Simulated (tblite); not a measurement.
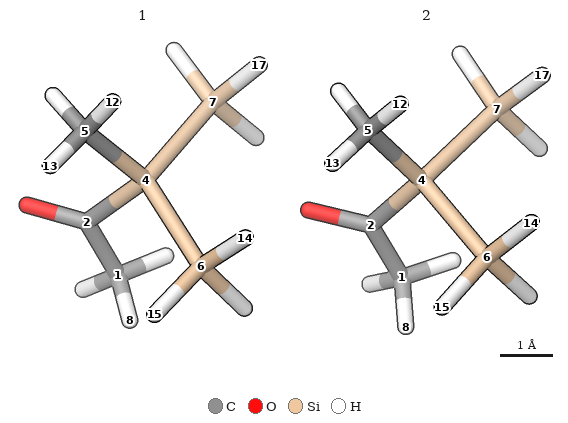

Two geometries of C3H12OSi3, drawn at one scale. One is the start of a relaxation, the other its converged end. A stick model, seen from a free direction.

All numbers below come from tblite, GFN2-xTB geometry optimisation, gas phase. 

Q: Which geometry has the lower energy?

A: Structure 1 is the relaxed one. The largest move after the best rigid fit is that of an H atom, 0.34 Å. By element the largest moves are H 0.34 Å, Si 0.20 Å, O 0.11 Å, C 0.07 Å. Near-neighbour distances that change, for instance: C–Si 1.865 → 1.937 Å, Si–Si 2.274 → 2.336 Å, C–Si 1.864 → 1.911 Å, C–O 1.245 → 1.211 Å. Among the angles between lasting bonds that change: Si–Si–Si 106.0° → 118.3°, C–Si–C 113.5° → 104.6°, O–C–Si 116.2° → 120.8°. After 69 geometry steps the energy has fallen by 6.82 kcal/mol. Cost: 0.65 s on 1 thread of Arm Neoverse V1 (shared host).
